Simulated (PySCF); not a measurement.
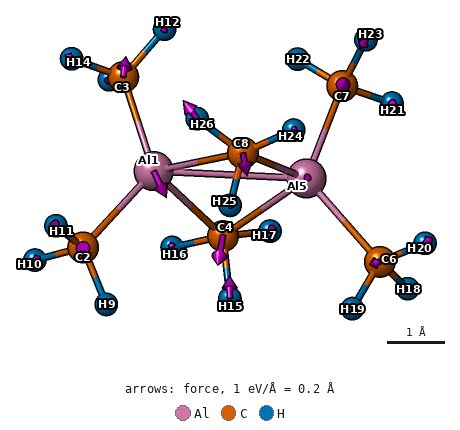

Starting geometry of C₆H₁₈Al₂ with the computed forces as purple arrows. The picture is a ball-and-stick view, seen at a tilt.

The start comes from GFN2-xTB. Its atoms were then displaced at random by about 0.03 Å.

Level of theory: PBE0-D3(BJ)/def2-SVP geometry optimisation, gas phase in PySCF 2.14.0, density-fitted response routines. 

Question: Is this structure relaxed? If not, where do the atoms go?

Answer: It isn't relaxed: the largest force vector, on a C atom, is 3.72 eV/Å. The final displacements have little in common with the starting forces (cosine between the two patterns 0.13). The atom that moves furthest after the best rigid fit is an H atom (0.60 Å). Largest moves by element: H 0.60 Å, C 0.25 Å, Al 0.12 Å. Among the contacts that change: Al–C 2.302 → 2.140 Å, Al–C 2.263 → 2.141 Å, Al–C 1.848 → 1.963 Å, C–H 1.199 → 1.101 Å. Among the angles between lasting bonds that change: Al–C–H 161.7° → 140.9°, Al–C–H 158.4° → 141.0°, Al–C–H 96.0° → 109.4°. Among other motions, torsion angles change about Al–C by about 25°, Al–C by about 20°. Over 21 geometry steps the energy falls by 19.8 kcal/mol.

Time and hardware: the PBE0-D3(BJ)/def2-SVP geometry optimisation behind this (26 atoms in its input) took 5 min (wall time) on 2 threads of Intel Xeon Platinum 8488C, with a peak memory of 1.1 GiB. The host was shared with other jobs.
